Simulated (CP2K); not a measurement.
**BNH6 (SMILES [BH3-][NH3+]): SVWN5/def2-TZVP**

What is the energy change on altering one bond length of BNH6 at SVWN5/def2-TZVP? 

The results are computed with CP2K 2026.2.

2 further runs of the same task are left out: 1 that didn't finish, 1 set aside as unsound or not needed.

**1. The structure to begin with**

The species is BNH6 (8 atoms), meant as a singlet with charge 0. SMILES: `[BH3-][NH3+]`. The shape is that of a PBE0-D4/def2-TZVP optimisation.

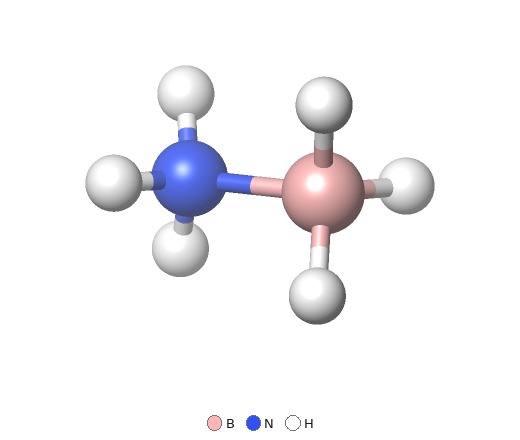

Viewed from a chosen angle; boron pink, nitrogen blue, hydrogen white.

**2. The energy at SVWN5/def2-TZVP**

File qs.inp:

```
&GLOBAL
   PROJECT qs
   RUN_TYPE ENERGY
   PRINT_LEVEL MEDIUM
&END GLOBAL
&FORCE_EVAL
   METHOD QS
   &DFT
      BASIS_SET_FILE_NAME ./def2_tzvp.basis
      POTENTIAL_FILE_NAME POTENTIAL
      CHARGE 0
      MULTIPLICITY 1
      &QS
         METHOD GAPW
         EPS_DEFAULT 1.0E-10
      &END QS
      ! plane-wave cutoff in Ry
      &MGRID
         CUTOFF 280
         REL_CUTOFF 50
         NGRIDS 4
      &END MGRID
      ! isolated system
      &POISSON
         PERIODIC NONE
         POISSON_SOLVER MULTIPOLE
      &END POISSON
      ! SCF settings
      &SCF
         SCF_GUESS ATOMIC
         EPS_SCF 1.0E-06
         MAX_SCF 40
         &OT ON
            MINIMIZER DIIS
            PRECONDITIONER FULL_ALL
         &END OT
         &OUTER_SCF
            EPS_SCF 1.0E-06
            MAX_SCF 5
         &END OUTER_SCF
      &END SCF
      &XC
         &XC_FUNCTIONAL
            &LDA_X
            &END LDA_X
            &LDA_C_VWN
            &END LDA_C_VWN
         &END XC_FUNCTIONAL
      &END XC
      ! extra output
      &PRINT
         &MOMENTS
            PERIODIC F
            REFERENCE COM
            MAX_MOMENT 1
         &END MOMENTS
         &MO_CUBES
            NLUMO 5
            NHOMO -1
            WRITE_CUBE F
         &END MO_CUBES
         &LOWDIN ON
         &END LOWDIN
         &HIRSHFELD OFF
         &END HIRSHFELD
      &END PRINT
   &END DFT
   &SUBSYS
      ! vacuum box
      &CELL
         ABC [angstrom] 9.5 9.1 9.9
         PERIODIC NONE
      &END CELL
      &COORD
         SCALED T
         B    0.48912632   0.52041209   0.42583333
         N    0.53100000   0.46481868   0.57806566
         H    0.50103158   0.41280769   0.35456061
         H    0.36898947   0.56424725   0.43474242
         H    0.57288421   0.61665385   0.39926768
         H    0.52408421   0.54856593   0.64543939
         H    0.63101053   0.42567582   0.58044949
         H    0.46568421   0.38334615   0.60925758
      &END COORD
      &KIND B
         BASIS_SET def2-TZVP
         POTENTIAL ALL
         LEBEDEV_GRID 194
         RADIAL_GRID 100
      &END KIND
      &KIND N
         BASIS_SET def2-TZVP
         POTENTIAL ALL
         LEBEDEV_GRID 194
         RADIAL_GRID 100
      &END KIND
      &KIND H
         BASIS_SET def2-TZVP
         POTENTIAL ALL
         LEBEDEV_GRID 194
         RADIAL_GRID 100
      &END KIND
   &END SUBSYS
&END FORCE_EVAL
```

On the command line:

```console
$ OMP_NUM_THREADS=1 cp2k.psmp -i qs.inp -o qs.out
```

Standard output, cut to the lines that bear on the results:

```text
CP2K| version string:                                       CP2K version 2026.2
[...]
 GLOBAL| Method name                                                        CP2K
[...]
 GLOBAL| Run type                                                         ENERGY
[...]
 DFT| Spin restricted Kohn-Sham (RKS) calculation                            RKS
 DFT| Multiplicity                                                             1
[...]
 DFT| Charge                                                                   0
[...]
 FUNCTIONAL| LDA_X:
[...]
 FUNCTIONAL| LDA_C_VWN:
[...]
 QS| Method:                                                                GAPW
[...]
 QS| Density cutoff [a.u.]:                                                140.0
[...]
 QS| Relative density cutoff [a.u.]:                                        25.0
[...]
                             - Atoms:                                          8
[...]
                             - Spherical basis functions:                     98
[...]
 Number of electrons:                                                         18
[...]
     1 OT DIIS     0.15E+00    0.5     0.20084449       -77.3149422781 -7.73E+01
[...]
     3 OT DIIS     0.15E+00    0.5     0.00000025       -82.4500330569 -6.75E-10
  *** SCF run converged in     3 steps ***
[...]
  Overlap energy of the core charge distribution:               0.00001125859939
  Self energy of the core charge distribution:                -72.51475830520786
  Core Hamiltonian energy:                                    -10.69916555433539
  Hartree energy:                                              27.36649191549386
  Exchange-correlation energy:                                 -6.20656400529457
[...]
                     Mulliken Population Analysis
 #  Atom  Element  Kind  Atomic population                           Net charge
       1     B        1          5.411119                             -0.411119
       2     N        2          7.471231                             -0.471231
       3     H        3          1.008576                             -0.008576
       4     H        3          1.008272                             -0.008272
       5     H        3          1.007701                             -0.007701
       6     H        3          0.697360                              0.302640
       7     H        3          0.697876                              0.302124
       8     H        3          0.697864                              0.302136
 # Total charge                             18.000000                 -0.000000
[...]
  Dipole moment [Debye]
    X=  0.1329450E+01 Y= -0.1694093E+01 Z=  0.5031207E+01  Total=      5.4726990
[...]
 WARNING : did not converge in ot_eigensolver
 number of iterations          299  exceeded maximum
 current gradient / target gradient   8.8415132115776782E-004  /    1.0000000000000001E-005
[...]
 HOMO - LUMO gap [eV] :    5.531721
 ENERGY| Total FORCE_EVAL ( QS ) energy [hartree]            -82.450033056883839
[...]
```

Run time: 26 s. Hardware: 1 thread of Arm Neoverse V1, shared host; peak memory 0.46 GiB.

**3. The distorted shape, same level**

File job.inp:

```
&FORCE_EVAL
  METHOD Quickstep
  &DFT
    BASIS_SET_FILE_NAME ./def2_tzvp.basis
    POTENTIAL_FILE_NAME POTENTIAL
    &QS
      METHOD GAPW
      EPS_DEFAULT 1.0E-10
    &END QS
    &MGRID
      CUTOFF 280
      REL_CUTOFF 50
      NGRIDS 4
    &END MGRID
    &POISSON
      PERIODIC NONE
      POISSON_SOLVER MULTIPOLE
    &END POISSON
    &SCF
      SCF_GUESS ATOMIC
      EPS_SCF 1.0E-07
      MAX_SCF 80
      ADDED_MOS 3
      &DIAGONALIZATION
        ALGORITHM STANDARD
      &END DIAGONALIZATION
      &MIXING
        METHOD BROYDEN_MIXING
        ALPHA 0.4
        NBUFFER 8
      &END MIXING
    &END SCF
    &XC
      &XC_FUNCTIONAL
        &LDA_X
        &END LDA_X
        &LDA_C_VWN
        &END LDA_C_VWN
      &END XC_FUNCTIONAL
    &END XC
    &PRINT
      &MOMENTS
        PERIODIC F
        REFERENCE COM
        MAX_MOMENT 1
      &END MOMENTS
      &MO ON
        ENERGIES T
        OCCUPATION_NUMBERS T
        NDIGITS 6
        &EACH
          QS_SCF 0
        &END EACH
        ADD_LAST NUMERIC
      &END MO
      &LOWDIN ON
      &END LOWDIN
      &HIRSHFELD OFF
      &END HIRSHFELD
    &END PRINT
  &END DFT
  &SUBSYS
    &CELL
      ABC 9.5 9.3 10.2
      PERIODIC NONE
    &END CELL
    &COORD
      UNIT bohr
      B     -0.4683611     1.3990909    -0.7986436
      N      0.2833720     0.4430784     2.0493626
      H     -0.1477766    -1.3764765    -2.7986844
      H     -2.6251055     2.1529026    -0.6319698
      H      1.0352940     3.0541130    -1.2956416
      H      0.1592170     1.8832387     3.3098100
      H      2.0788008    -0.2300420     2.0939602
      H     -0.8892031    -0.9579645     2.6329101
    &END COORD
    &TOPOLOGY
      &CENTER_COORDINATES
      &END CENTER_COORDINATES
    &END TOPOLOGY
    &KIND B
      BASIS_SET def2-TZVP
      POTENTIAL ALL
      LEBEDEV_GRID 194
      RADIAL_GRID 100
    &END KIND
    &KIND N
      BASIS_SET def2-TZVP
      POTENTIAL ALL
      LEBEDEV_GRID 194
      RADIAL_GRID 100
    &END KIND
    &KIND H
      BASIS_SET def2-TZVP
      POTENTIAL ALL
      LEBEDEV_GRID 194
      RADIAL_GRID 100
    &END KIND
  &END SUBSYS
&END FORCE_EVAL

&GLOBAL
  PROJECT job
  RUN_TYPE ENERGY
  PRINT_LEVEL MEDIUM
&END GLOBAL
```

On the command line:

```console
$ OMP_NUM_THREADS=1 cp2k.psmp -i job.inp > job.out 2>&1
```

Standard output, cut to the lines that bear on the results:

```text
CP2K| version string:                                       CP2K version 2026.2
[...]
 GLOBAL| Method name                                                        CP2K
[...]
 GLOBAL| Run type                                                         ENERGY
[...]
 DFT| Spin restricted Kohn-Sham (RKS) calculation                            RKS
 DFT| Multiplicity                                                             1
[...]
 DFT| Charge                                                                   0
[...]
 FUNCTIONAL| LDA_X:
[...]
 FUNCTIONAL| LDA_C_VWN:
[...]
 QS| Method:                                                                GAPW
[...]
 QS| Density cutoff [a.u.]:                                                140.0
[...]
 QS| Relative density cutoff [a.u.]:                                        25.0
[...]
                             - Atoms:                                          8
[...]
                             - Spherical basis functions:                     98
[...]
 Number of electrons:                                                         18
[...]
     1 NoMix/Diag. 0.40E+00    0.6     0.31008624       -82.4398091767 -8.24E+01
[...]
    24 Broy./Diag. 0.40E+00    0.7     0.00000004       -82.3930212890 -1.38E-07
  *** SCF run converged in    24 steps ***
[...]
  Overlap energy of the core charge distribution:               0.00000769744895
  Self energy of the core charge distribution:                -72.51475830520786
  Core Hamiltonian energy:                                    -10.93729839085546
  Hartree energy:                                              27.58194463873164
  Exchange-correlation energy:                                 -6.09794750109212
[...]
  Dipole moment [Debye]
    X=  0.1227595E+01 Y= -0.6651052E+00 Z=  0.5870955E+01  Total=      6.0346886
 ENERGY| Total FORCE_EVAL ( QS ) energy [hartree]            -82.393021289017426
[...]
```

Wall time 17 s (1 thread of Arm Neoverse V1, shared host); peak memory 0.8 GiB.

**4. Outcome**

At SVWN5/def2-TZVP:

| quantity | value |
| --- | --- |
| first shape: total energy | -82.45003 Eh |
| first shape: dipole moment | 5.47 D |
| first shape: HOMO energy | -6.43 eV |
| first shape: LUMO energy | -0.90 eV |
| first shape: HOMO–LUMO gap | 5.53 eV |
| distorted shape: total energy | -82.39302 Eh |
| distorted shape: dipole moment | 6.03 D |
| distorted shape: HOMO energy | -5.47 eV |
| distorted shape: LUMO energy | -1.07 eV |
| distorted shape: HOMO–LUMO gap | 4.40 eV |
| energy change with the B1–H3 bond stretched from 1.212 to 1.818 Å | 1.551 eV |

With the B1–H3 bond stretched from 1.212 to 1.818 Å the energy rises by 1.55 eV (36 kcal/mol). The first shape isn't relaxed at this level, so the change isn't measured from a minimum.
